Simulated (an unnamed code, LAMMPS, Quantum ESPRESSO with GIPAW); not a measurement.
# NMR parameters of a model of aluminoborate glass, Al6B6Li6O21, part 2 of 3

LAMMPS, the unnamed code and Quantum ESPRESSO with GIPAW; PBEsol.

So far: Melt and quench; DFT relaxation.

## 2. DFT relaxation (continued)

Level of this step: DFT, PBEsol, plane-wave PAW, default files, scalar-relativistic, relaxation (unnamed code).

Step by step (22 of 43):

```csv
step,energy less that of the first step (eV),largest force component (eV/Å),pressure (GPa),volume (Å³)
1,0.0000,2.1921,-2.13,417.00
3,-1.3453,0.5301,0.45,404.52
5,-1.4665,0.1643,-0.10,404.29
7,-1.5155,0.2057,0.00,402.19
9,-1.5257,0.4205,0.06,399.78
11,-1.5463,0.1001,-0.06,399.73
13,-1.5684,0.1237,0.01,397.73
15,-1.7044,0.4844,0.03,394.42
17,-1.8527,0.5323,0.60,395.17
19,-1.9355,0.3085,-0.55,403.06
21,-2.0080,0.2726,-0.23,403.51
23,-2.1215,0.3174,0.11,401.47
25,-2.1992,0.4378,-0.07,398.91
27,-2.2440,0.5322,-0.08,394.09
29,-2.2624,0.1805,-0.51,396.47
31,-2.3011,0.0488,-0.06,394.68
33,-2.3210,0.0617,0.02,392.79
35,-2.3367,0.2514,-0.22,391.01
37,-2.2962,0.4072,-0.11,389.95
39,-2.3505,0.0939,-0.01,391.27
41,-2.3585,0.0572,0.05,390.02
43*,-2.2805,0.0114,-0.37,390.43
```

Relaxation steps marked * repeat the geometry before them on a plane-wave basis chosen anew for their cell, so energy and pressure can jump there. Other such steps can lie between the rows shown. Relaxation steps 9, 29, 37, 39, 41 were tried and not accepted.

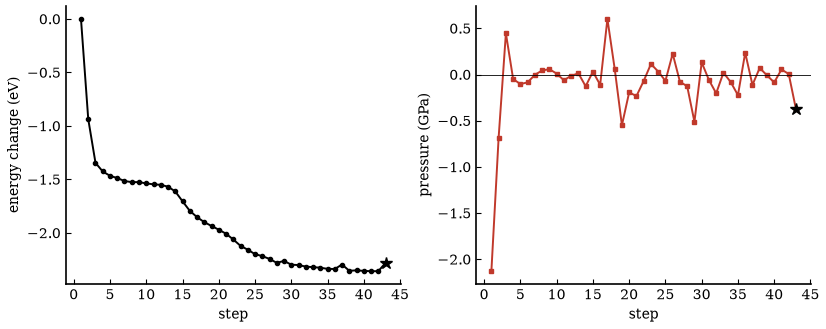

Energy and pressure along the relaxation. Stars mark steps on a basis chosen anew.

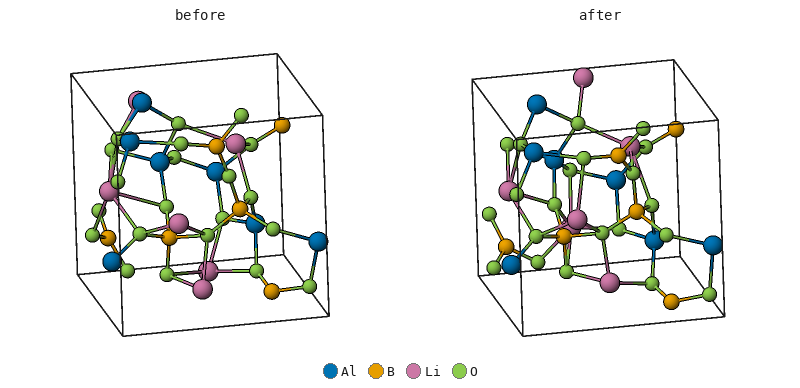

The structure before and after the relaxation, drawn at the same scale.

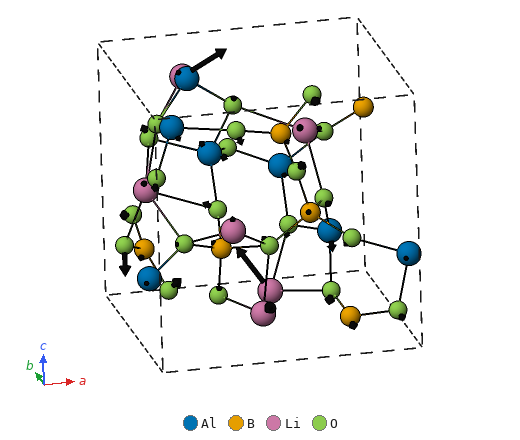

Displacements in the relaxation, scaled, measured against the changing cell; the longest in the cell stands for 2.05 Å. Some periodic images of atoms are drawn too.

```csv
cell as run,before,after,change
a (Å),7.471,7.309,-2.2 %
b (Å),7.471,7.309,-2.2 %
c (Å),7.471,7.309,-2.2 %
volume (Å³/atom),10.69,10.01,-6.4 %
```

The atoms that moved most (Å, as changes of fractional coordinates times the final cell):

```csv
atom,dx,dy,dz,length
Li17,-1.113,0.504,1.649,2.052
Li18,1.603,-0.338,1.001,1.920
O25,-0.017,-0.036,-1.119,1.120
Li16,0.500,0.785,-0.011,0.931
O36,0.467,0.369,0.215,0.632
O31,0.036,-0.542,-0.149,0.563
O34,-0.167,-0.435,-0.273,0.540
O37,-0.428,-0.289,0.106,0.527
```

Final coordinates:

```xyz
39
Lattice="7.3089 0.0000 0.0000 0.0000 7.3089 0.0000 0.0000 0.0000 7.3089" Properties=species:S:1:pos:R:3 pbc="T T T"
Al    4.9540    6.6835    3.2623
Al    5.7639    4.2690    1.6857
Al    1.6946    4.3578    7.1146
Al    2.4673    5.3692    4.6684
Al    0.9253    1.5152    6.2806
Al    7.2132    1.1184    2.3196
B     0.7418    5.9179    1.4375
B     2.2385    3.0489    2.5540
B     3.9600    1.4023    5.8939
B     5.7781    1.7674    0.1665
B     7.1479    6.5338    4.9856
B     4.7310    2.2710    3.4686
Li    0.4175    3.6220    4.2480
Li    4.9762    4.1610    5.2879
Li    2.2922    0.9238    3.8225
Li    3.6486    2.1138    0.9772
Li    2.9940    5.3409    2.1232
Li    3.8031    6.2678    7.3121
O     0.0640    0.5768    5.0862
O     2.1861    4.2298    3.3813
O     3.2438    4.7834    6.1219
O     2.3581    3.3565    1.1366
O     2.6440    1.1080    6.0114
O     4.6188    2.1272    4.9528
O     0.0341    4.7827    1.0747
O     0.8518    5.6648    5.3128
O     1.0599    2.2218    2.9253
O     5.5357    3.4624    3.2515
O     7.0612    1.2798    0.4625
O     3.4379    2.1508    2.8394
O     4.7830    0.9163    6.9652
O     4.8055    5.7338    1.7460
O     0.8103    3.2026    6.0787
O     5.3555    3.0026    0.5014
O     5.9197    6.0262    4.5997
O     1.8972    6.0483    0.7113
O     0.3473    6.7517    2.4360
O     3.2931    6.6497    3.8075
O     5.5190    1.0546    2.8917
```

## 3. Field gradients

Quadrupolar couplings follow from the ground-state density, with its shape near the nuclei restored by PAW, so they come from a single point.

This step: DFT, PBEsol, plane waves, default PAW files, scalar-relativistic, field gradients, on the relaxed atoms.

The input, input.yaml:

```yaml
crystal:
  lattice:
    - [7.30885039, 0.0, 0.0]
    - [0.0, 7.30885039, 0.0]
    - [0.0, 0.0, 7.30885039]
  atoms:
    - { symbol: Al, position: [0.67780202, 0.91444201, 0.44634409] }
    - { symbol: Al, position: [0.78862601, 0.5840886, 0.2306357] }
[... 31 atom lines left out ...]
    - { symbol: O, position: [0.73273853, 0.41081263, 0.06859816] }
    - { symbol: O, position: [0.80993193, 0.82450457, 0.62932975] }
    - { symbol: O, position: [0.25956953, 0.8275256, 0.09731721] }
    - { symbol: O, position: [0.04752133, 0.92376725, 0.33328889] }
    - { symbol: O, position: [0.45056112, 0.90981598, 0.52093852] }
    - { symbol: O, position: [0.75511039, 0.14429676, 0.39563883] }
  symmetry: { detect: false }
kpoints:
  mp_grid: { grid: [2, 2, 2] }
scf:
  occupations: { method: fixed }
hamiltonian:
  xc: pbesol
  pseudopotentials: { kind: paw, frozen_core: stored }
output:
  forces: true
  stress: true
  efg:
    quadrupole_moments_barn: { Al: 0.1466, B: 0.04059, Li: -0.0401, O: -0.02558 }
```

The run is started by

```
> dft run input.yaml --threads 2 --pin off --max-ram 5120MiB --backend cpu --events-out ev --progress --plain --runs-dir out
```

Numbers of over 12 decimals in the logs are rounded to 6 here.

The log of the run:

```text
[... set-up, SCF cycles and energies left out ...]
--- PAW observables at the nuclei: V_zz in 10²¹ V/m², potentials from the cell's mean, atoms counted from 1 ---
  atom   1  Al V_zz =    +1.376672   η = 0.8544   by run symmetry: not_imposed   C_q = +4.8800 MHz
            electrostatic potential = -1226.778106 V   contact ρ = none
  atom   2  Al V_zz =    +3.144681   η = 0.1137   by run symmetry: not_imposed   C_q = +11.1472 MHz
            electrostatic potential = -1226.717380 V   contact ρ = none
  atom   3  Al V_zz =    -2.877358   η = 0.9492   by run symmetry: not_imposed   C_q = -10.1996 MHz
            electrostatic potential = -1226.549243 V   contact ρ = none
  atom   4  Al V_zz =    -1.945751   η = 0.8276   by run symmetry: not_imposed   C_q = -6.8972 MHz
            electrostatic potential = -1227.645915 V   contact ρ = none
  atom   5  Al V_zz =    -4.001597   η = 0.8489   by run symmetry: not_imposed   C_q = -14.1848 MHz
            electrostatic potential = -1226.326749 V   contact ρ = none
  atom   6  Al V_zz =    -3.421378   η = 0.9516   by run symmetry: not_imposed   C_q = -12.1280 MHz
            electrostatic potential = -1226.299994 V   contact ρ = none
  atom   7  B  V_zz =    +2.548216   η = 0.1145   by run symmetry: not_imposed   C_q = +2.5010 MHz
            electrostatic potential = -321.061571 V   contact ρ = none
  atom   8  B  V_zz =    -0.480901   η = 0.8997   by run symmetry: not_imposed   C_q = -0.4720 MHz
            electrostatic potential = -320.411902 V   contact ρ = none
  atom   9  B  V_zz =    +2.471856   η = 0.3762   by run symmetry: not_imposed   C_q = +2.4260 MHz
            electrostatic potential = -319.943707 V   contact ρ = none
  atom  10  B  V_zz =    +2.742367   η = 0.2041   by run symmetry: not_imposed   C_q = +2.6915 MHz
            electrostatic potential = -319.603659 V   contact ρ = none
  atom  11  B  V_zz =    +2.750310   η = 0.0517   by run symmetry: not_imposed   C_q = +2.6993 MHz
            electrostatic potential = -321.025240 V   contact ρ = none
  atom  12  B  V_zz =    -0.795090   η = 0.8086   by run symmetry: not_imposed   C_q = -0.7804 MHz
            electrostatic potential = -319.763126 V   contact ρ = none
  atom  13  Li V_zz =    -0.190985   η = 0.0760   by run symmetry: not_imposed   C_q = +0.1852 MHz
            electrostatic potential = -167.864203 V   contact ρ = none
  atom  14  Li V_zz =    +0.273202   η = 0.5203   by run symmetry: not_imposed   C_q = -0.2649 MHz
            electrostatic potential = -167.042474 V   contact ρ = none
  atom  15  Li V_zz =    -0.237322   η = 0.8081   by run symmetry: not_imposed   C_q = +0.2301 MHz
            electrostatic potential = -167.954519 V   contact ρ = none
  atom  16  Li V_zz =    +0.164490   η = 0.8438   by run symmetry: not_imposed   C_q = -0.1595 MHz
            electrostatic potential = -167.850064 V   contact ρ = none
  atom  17  Li V_zz =    -0.158086   η = 0.9424   by run symmetry: not_imposed   C_q = +0.1533 MHz
            electrostatic potential = -168.365239 V   contact ρ = none
  atom  18  Li V_zz =    -0.215644   η = 0.2831   by run symmetry: not_imposed   C_q = +0.2091 MHz
            electrostatic potential = -167.249268 V   contact ρ = none
  atom  19  O  V_zz =    -7.105072   η = 0.9636   by run symmetry: not_imposed   C_q = +4.3946 MHz
            electrostatic potential = -619.721641 V   contact ρ = none
  atom  20  O  V_zz =    +8.163171   η = 0.1404   by run symmetry: not_imposed   C_q = -5.0491 MHz
            electrostatic potential = -620.095204 V   contact ρ = none
  atom  21  O  V_zz =    -3.374813   η = 0.7986   by run symmetry: not_imposed   C_q = +2.0874 MHz
            electrostatic potential = -620.414696 V   contact ρ = none
  atom  22  O  V_zz =    +8.162961   η = 0.2882   by run symmetry: not_imposed   C_q = -5.0490 MHz
            electrostatic potential = -620.390285 V   contact ρ = none
  atom  23  O  V_zz =    +8.106998   η = 0.7002   by run symmetry: not_imposed   C_q = -5.0144 MHz
            electrostatic potential = -618.882462 V   contact ρ = none
  atom  24  O  V_zz =   +10.318091   η = 0.9045   by run symmetry: not_imposed   C_q = -6.3820 MHz
            electrostatic potential = -618.980174 V   contact ρ = none
  atom  25  O  V_zz =    +5.301986   η = 0.4292   by run symmetry: not_imposed   C_q = -3.2794 MHz
[...]
atom  26  O  V_zz =    -7.702564   η = 0.7905   by run symmetry: not_imposed   C_q = +4.7642 MHz
[...]
atom  27  O  V_zz =    +7.707303   η = 0.0413   by run symmetry: not_imposed   C_q = -4.7671 MHz
[...]
atom  28  O  V_zz =    +7.619592   η = 0.3292   by run symmetry: not_imposed   C_q = -4.7129 MHz
[...]
atom  29  O  V_zz =   -10.401169   η = 0.2929   by run symmetry: not_imposed   C_q = +6.4333 MHz
[...]
atom  30  O  V_zz =   +10.305515   η = 0.3310   by run symmetry: not_imposed   C_q = -6.3742 MHz
[...]
atom  31  O  V_zz =    +8.490416   η = 0.5761   by run symmetry: not_imposed   C_q = -5.2515 MHz
[...]
atom  32  O  V_zz =    -4.347057   η = 0.6805   by run symmetry: not_imposed   C_q = +2.6887 MHz
            electrostatic potential = -619.768715 V   contact ρ = none
  atom  33  O  V_zz =    +4.090111   η = 0.7183   by run symmetry: not_imposed   C_q = -2.5298 MHz
            electrostatic potential = -620.704324 V   contact ρ = none
  atom  34  O  V_zz =    -7.044470   η = 0.9623   by run symmetry: not_imposed   C_q = +4.3572 MHz
            electrostatic potential = -618.840448 V   contact ρ = none
  atom  35  O  V_zz =    -6.679335   η = 0.9956   by run symmetry: not_imposed   C_q = +4.1313 MHz
            electrostatic potential = -619.616320 V   contact ρ = none
  atom  36  O  V_zz =    +4.359246   η = 0.4833   by run symmetry: not_imposed   C_q = -2.6963 MHz
            electrostatic potential = -619.651751 V   contact ρ = none
  atom  37  O  V_zz =    +6.639786   η = 0.8031   by run symmetry: not_imposed   C_q = -4.1069 MHz
            electrostatic potential = -619.404182 V   contact ρ = none
  atom  38  O  V_zz =    +3.787171   η = 0.5894   by run symmetry: not_imposed   C_q = -2.3424 MHz
            electrostatic potential = -620.071183 V   contact ρ = none
  atom  39  O  V_zz =    -7.333660   η = 0.6519   by run symmetry: not_imposed   C_q = +4.5360 MHz
            electrostatic potential = -618.850663 V   contact ρ = none
```

Wall time 16 s (2 threads of Intel Xeon at 2.30GHz, shared host); peak memory 0.95 GiB; 24 s of CPU time.

The largest coupling is 14.2 MHz, on Al5 (Al[4]).

## 4. Ground state in pw.x

gipaw.x reads the ground state of pw.x, so the SCF is repeated there with files that carry the core reconstruction and a tight threshold. One k-point at (¼, ¼, ¼) stands for the zone, which converges faster than Γ at the same cost.

A patched development version of Quantum ESPRESSO. The PAW files were made with ld1.x from the pslibrary 1.0.0 recipes, with GIPAW reconstruction switched on.

The input, scf.in:

```
&control
  calculation = 'scf'
  prefix = 'x'
  outdir = './tmp/'
  pseudo_dir = './'
/
&system
  ibrav = 0
  nat = 39
  ntyp = 4
  ecutwfc = 50
  ecutrho = 330
  nbnd = 90
  nosym = .true.
/
&electrons
  conv_thr = 1.0d-09
  mixing_beta = 0.7
  electron_maxstep = 100
/
ATOMIC_SPECIES
  Al 26.982 Al.pbesol-n-kjpaw_psl.1.0.0-gipaw.UPF
  B 10.810 B.pbesol-n-kjpaw_psl.1.0.0-gipaw.UPF
  Li 6.940 Li.pbesol-sl-kjpaw_psl.1.0.0-gipaw.UPF
  O 15.999 O.pbesol-n-kjpaw_psl.1.0.0-gipaw.UPF
CELL_PARAMETERS angstrom
  7.30885039 -0.00000000 -0.00000000
  -0.00000000 7.30885039 0.00000000
  -0.00000000 0.00000000 7.30885039
ATOMIC_POSITIONS crystal
  Al 0.67780202 0.91444201 0.44634409
  Al 0.78862601 0.58408860 0.23063570
  Al 0.23185330 0.59623537 0.97341807
  Al 0.33758288 0.73462287 0.63873553
  Al 0.12660102 0.20730363 0.85931397
  Al 0.98691089 0.15301798 0.31737060
  B 0.10149933 0.80968828 0.19667634
  B 0.30626603 0.41715469 0.34943553
  B 0.54180907 0.19186414 0.80640767
  B 0.79056291 0.24181569 0.02278328
  B 0.97797206 0.89395503 0.68213571
  B 0.64730138 0.31072035 0.47458120
  Li 0.05711574 0.49556771 0.58121469
  Li 0.68085174 0.56930821 0.72349515
  Li 0.31362401 0.12639072 0.52299401
  Li 0.49920613 0.28921708 0.13370191
  Li 0.40964178 0.73074194 0.29050085
  Li 0.52033612 0.85756036 1.00044085
  O 0.00875231 0.07891800 0.69590151
  O 0.29910804 0.57872822 0.46262471
  O 0.44381207 0.65446155 0.83759607
  O 0.32263206 0.45923366 0.15550377
  O 0.36175122 0.15159794 0.82248909
  O 0.63194710 0.29104597 0.67764460
  O 0.00467196 0.65437740 0.14704121
  O 0.11654486 0.77506489 0.72689639
  O 0.14500940 0.30398495 0.40024017
  O 0.75739348 0.47372351 0.44486794
  O 0.96611429 0.17509900 0.06327529
  O 0.47037203 0.29427606 0.38848425
  O 0.65440951 0.12537368 0.95297949
  O 0.65749721 0.78450564 0.23888970
  O 0.11086220 0.43817808 0.83169432
  O 0.73273853 0.41081263 0.06859816
  O 0.80993193 0.82450457 0.62932975
  O 0.25956953 0.82752560 0.09731721
  O 0.04752133 0.92376725 0.33328889
  O 0.45056112 0.90981598 0.52093852
  O 0.75511039 0.14429676 0.39563883
K_POINTS crystal
  1
  0.25 0.25 0.25 1
```

The run is started by

```
> mpirun -np 4 pw.x -in scf.in > scf.out
```

The log of the run:

```text
WARNING: with nosym the typed k points are used as they stand, and they do not fill a uniform mesh. If they are an irreducible set, use K_POINTS automatic, or type the whole mesh

     bravais-lattice index     =            0
     lattice parameter (alat)  =      13.8117  a.u.
     unit-cell volume          =    2634.7767 (a.u.)^3
     number of atoms/cell      =           39
     number of atomic types    =            4
     number of electrons       =       180.00
     number of Kohn-Sham states=           90
     kinetic-energy cutoff     =      50.0000  Ry
     charge density cutoff     =     330.0000  Ry
     scf convergence threshold =      1.0E-09
     mixing beta               =       0.7000
     number of iterations used =            8  plain     mixing
     Exchange-correlation= SLA-PW-PSX-PSC
                           (   1   4  10   8   0   0   0)
[...]
Al                3.00    26.98200     Al( 1.00)
     B                 3.00    10.81000     B ( 1.00)
     Li                3.00     6.94000     Li( 1.00)
     O                 6.00    15.99900     O ( 1.00)

     No symmetry found
[...]
number of k points=     1
[...]
Dense  grid:   266795 G-vectors     FFT dimensions: (  80,  80,  80)

     Smooth grid:   125999 G-vectors     FFT dimensions: (  64,  64,  64)

     Check: negative core charge=   -0.000003

     Initial potential from superposition of free atoms

     starting charge     179.9563, renormalised to     180.0000
     Starting wfcs are  162 randomized atomic wfcs

     Self-consistent Calculation

     iteration #  1     ecut=    50.00 Ry     beta= 0.70
     Davidson diagonalization with overlap
     ethr =  1.00E-02,  avg # of iterations =  2.0

     total energy              =   -1251.40925739 Ry
     estimated scf accuracy    <       8.55225261 Ry

     iteration #  2     ecut=    50.00 Ry     beta= 0.70
     Davidson diagonalization with overlap
     ethr =  4.75E-03,  avg # of iterations =  7.0

     negative rho (up, down):  7.598E-05 0.000E+00

     total energy              =   -1255.90936983 Ry
     estimated scf accuracy    <       2.53521977 Ry

     iteration #  3     ecut=    50.00 Ry     beta= 0.70
     Davidson diagonalization with overlap
     ethr =  1.41E-03,  avg # of iterations =  4.0

     negative rho (up, down):  1.160E-05 0.000E+00

     total energy              =   -1256.00121485 Ry
     estimated scf accuracy    <       0.80030720 Ry

     iteration #  4     ecut=    50.00 Ry     beta= 0.70
     Davidson diagonalization with overlap
     ethr =  4.45E-04,  avg # of iterations =  6.0

     negative rho (up, down):  3.692E-05 0.000E+00

     total energy              =   -1256.34233398 Ry
     estimated scf accuracy    <       0.03946888 Ry

     iteration #  5     ecut=    50.00 Ry     beta= 0.70
     Davidson diagonalization with overlap
     ethr =  2.19E-05,  avg # of iterations = 14.0

     negative rho (up, down):  4.232E-05 0.000E+00

     total energy              =   -1256.44293666 Ry
     estimated scf accuracy    <       0.04429633 Ry

     iteration #  6     ecut=    50.00 Ry     beta= 0.70
     Davidson diagonalization with overlap
     ethr =  2.19E-05,  avg # of iterations =  4.0

     negative rho (up, down):  7.773E-05 0.000E+00

     total energy              =   -1256.45293279 Ry
     estimated scf accuracy    <       0.01324873 Ry

[...]
negative rho (up, down):  1.070E-04 0.000E+00

[...]
total energy              =   -1256.45473349 Ry
[...]
iteration # 26     ecut=    50.00 Ry     beta= 0.70
     Davidson diagonalization with overlap
     ethr =  6.39E-13,  avg # of iterations = 10.0

     negative rho (up, down):  8.502E-05 0.000E+00

     total energy              =   -1256.45473349 Ry
     estimated scf accuracy    <          2.6E-09 Ry

     iteration # 27     ecut=    50.00 Ry     beta= 0.70
     Davidson diagonalization with overlap
     ethr =  6.39E-13,  avg # of iterations =  1.0

     negative rho (up, down):  8.500E-05 0.000E+00

     total energy              =   -1256.45473349 Ry
     estimated scf accuracy    <          2.0E-09 Ry

     iteration # 28     ecut=    50.00 Ry     beta= 0.70
     Davidson diagonalization with overlap
     ethr =  6.39E-13,  avg # of iterations =  4.0

     negative rho (up, down):  8.498E-05 0.000E+00

     End of self-consistent calculation
     [one-electron energies left out]

!    total energy              =   -1256.45473349 Ry
     total all-electron energy =     -6449.150503 Ry
     estimated scf accuracy    <          4.4E-10 Ry

     The total energy is the sum of the following terms:
     one-electron contribution =    -372.35184510 Ry
     hartree contribution      =     280.48132650 Ry
     xc contribution           =    -211.86394952 Ry
     ewald contribution        =    -528.55810627 Ry
     one-center paw contrib.   =    -424.16215910 Ry

     convergence has been achieved in  28 iterations
[...]
JOB DONE.
```

[end of part 2 of 3]

[Banner, clock, file and message-heading lines were taken out of the pw.x and gipaw.x logs.]

[Logs are printed without paths, hosts, clocks, repeated set-up lines and the standing remarks that a program may print on its own settings, such as how far it seeks lower states.]

[Hosts, paths, dates, database ids (printed as entryN), source tags and the programs' standing remarks are cut or masked in the printed files.]

[Where a shifted k mesh is named, it is that of the shielding runs; field gradients and relaxations by the unnamed code can have run on the unshifted mesh.]

[This study's Quantum ESPRESSO runs used a patched development version (8.0dev).]
